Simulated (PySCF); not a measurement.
# Run report: C4H6NPSi, excited-state calculation

The run: excited-state calculation of C4H6NPSi. Method and program: TDDFT PBE0/def2-SVPD, vertical, gas phase, core orbitals frozen in the response (PySCF 2.14.0).

The geometry comes from this level: GFN2-xTB.

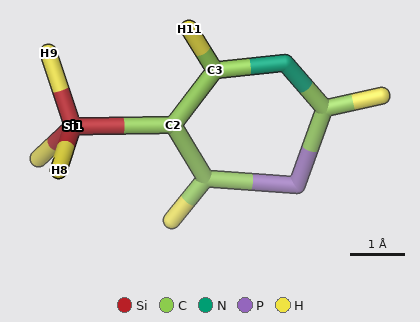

**Figure 1.** The structure as given in the input (stick view, seen at a tilt; atoms are numbered from 1 in the order of the input).

## The input
```
{"job": {"kind": "uv", "xc": "PBE0", "basis": "def2-SVPD", "nstates": 6, "ntriplets": 2}, "charge": 0, "multiplicity": 1}
Si     2.175912    -0.192361    -0.148002
C      0.295206     0.006987    -0.078083
C     -0.443246    -0.700258     0.871544
N     -1.749347    -0.650028     1.045499
C     -2.521151     0.109455     0.308747
P     -2.058303     1.175549    -0.995413
C     -0.347644     0.869665    -0.950721
H      2.778600     0.841935     0.695665
H      2.517689    -1.527290     0.340773
H      2.601778    -0.019528    -1.537440
H      0.070211    -1.371341     1.550399
H     -3.577342     0.052288     0.557389
H      0.253248     1.405413    -1.678085
```

The first line tells a small driver script what to run in PySCF; the rest is the geometry in Å.

Machine: 1 CPU thread, shared host.

Launch command:
```bash
OMP_NUM_THREADS=1 python <driver script> task.json out
```

## Log
```
coarse grid: 12376 points
cycle   1  E = -840.6394445670  dE =  9.557e-01  |g| = 2.713e-01  |ddm| = 6.765e+00
cycle   2  E = -840.6271376372  dE =  1.231e-02  |g| = 3.524e-01  |ddm| = 1.803e+00
cycle   3  E = -840.6585295231  dE = -3.139e-02  |g| = 6.964e-02  |ddm| = 1.065e+00
cycle   4  E = -840.6596457451  dE = -1.116e-03  |g| = 3.434e-02  |ddm| = 2.390e-01
cycle   5  E = -840.6599908322  dE = -3.451e-04  |g| = 8.901e-03  |ddm| = 8.003e-02
cycle   6  E = -840.6600104200  dE = -1.959e-05  |g| = 2.640e-03  |ddm| = 2.116e-02
cycle   7  E = -840.6600122093  dE = -1.789e-06  |g| = 7.804e-04  |ddm| = 6.270e-03
final grid: 111912 points
cycle   8  E = -840.7603121958  dE = -1.491e-05  |g| = 7.485e-03  |ddm| = 9.056e-02
cycle   9  E = -840.7602801023  dE =  3.209e-05  |g| = 1.259e-02  |ddm| = 4.327e-02
cycle  10  E = -840.7603279810  dE = -4.788e-05  |g| = 1.329e-03  |ddm| = 3.059e-02
cycle  11  E = -840.7603284889  dE = -5.078e-07  |g| = 3.421e-04  |ddm| = 3.216e-03
cycle  12  E = -840.7603285185  dE = -2.967e-08  |g| = 9.204e-05  |ddm| = 1.043e-03
cycle  13  E = -840.7603285205  dE = -1.948e-09  |g| = 5.638e-05  |ddm| = 3.398e-04
cycle  14  E = -840.7603285214  dE = -9.052e-10  |g| = 1.189e-05  |ddm| = 1.249e-04
```

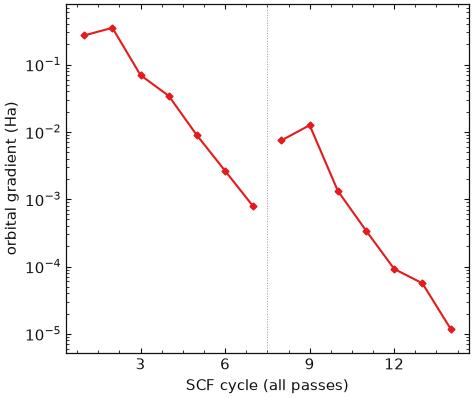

**Figure 2.** Convergence of the self-consistent field: orbital gradient against the SCF cycle. The dotted line marks the change from a coarse to the final integration grid. The first 7 cycles use a coarse grid, the final grid takes over at cycle 8, and the field converges after 14 cycles in all.

```
converged SCF energy = -840.7603285214

Static polarisability (au): isotropic 103.719, principal 68.383 104.864 137.912

Singlet excitations
state   eV       nm        f      main configurations
  1   3.6376    340.8   0.00334   H->L 0.99
  2   3.9287    315.6   0.00114   H->L+1 0.98
  3   4.8265    256.9   0.05551   H-1->L+1 0.51, H-1->L 0.24, H-3->L 0.18
  4   4.9933    248.3   0.00842   H-2->L 0.96
  5   5.2288    237.1   0.09368   H-1->L 0.65, H-1->L+1 0.23
  6   5.2535    236.0   0.00589   H-2->L+1 0.96

Triplet excitations (Tamm-Dancoff, eV): 3.2067 3.2557
```

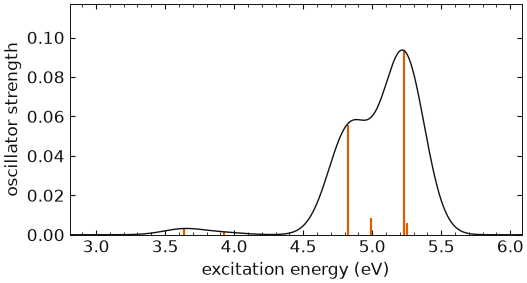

**Figure 3.** Computed excitations as sticks (degenerate states added up, dark ones marked on the axis), with a Gaussian envelope of 0.35 eV full width at half maximum, scaled to the tallest. Of the 6 states the lowest lies at 3.64 eV (f = 0.003); the strongest line is at 5.23 eV, or 237 nm (f = 0.094).

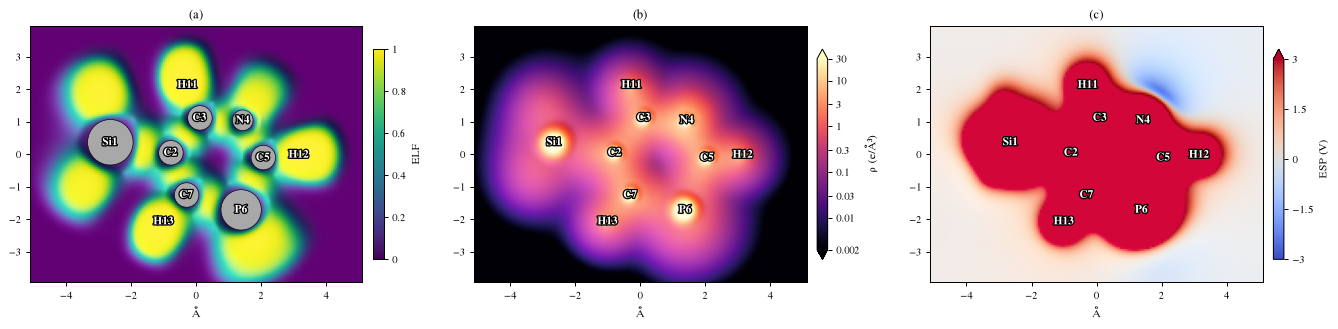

**Figure 4.** (a) ELF; (b) electron density; (c) electrostatic potential on the plane of atoms N4, C3 and H11. Grey discs, where drawn, cover atomic cores. Atoms in the plane: Si, C, N, P and H. C–N (1.31 Å): ρ at the midpoint is about 2.6 e/Å³; the ELF peaks at about 0.90 between the atoms (a double or triple bond). C–P (1.74 Å): ρ is about 1.3 e/Å³ halfway; the ELF peaks at about 0.95 between the atoms (a covalent bond). C–Si (1.89 Å): ρ at the midpoint is about 0.93 e/Å³; the ELF peaks at about 1 between the atoms (a shared electron pair).

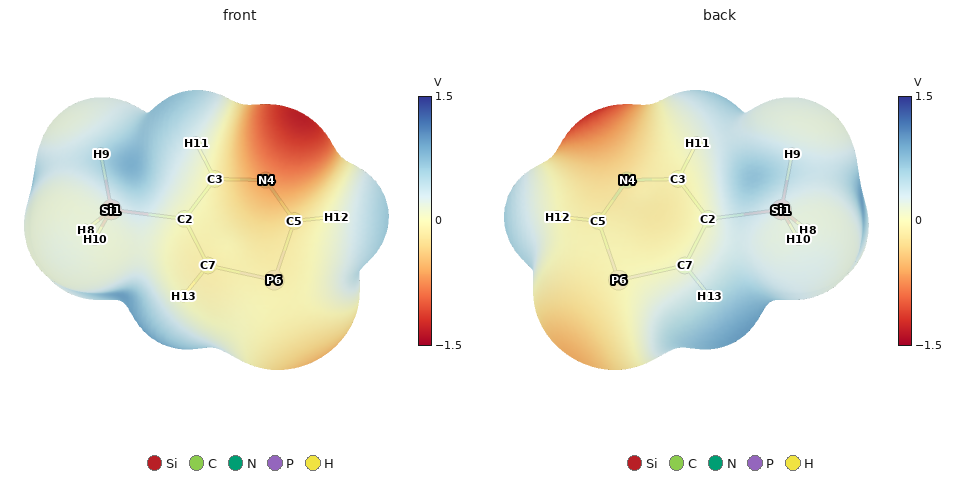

**Figure 5.** The electrostatic potential painted on the density surface at 0.001 e/bohr³, seen at a tilt and from behind; red is negative and blue positive. A positive charge is drawn to the negative regions and a negative charge to the positive ones. Its dipole moment is 1.57 D.

## Summary

- outcome: converged
- total energy: −840.760329 hartree
- HOMO: −7.12 eV
- LUMO: −1.96 eV
- dipole moment: 1.57 D
- mean polarisability: 103.72 a.u.
- lowest singlet excitation: 3.64 eV
- wall time: 53 s
- peak memory: 0.83 GiB

Hardware used: one thread of Intel Xeon Platinum 8175M. The machine was shared with other jobs.
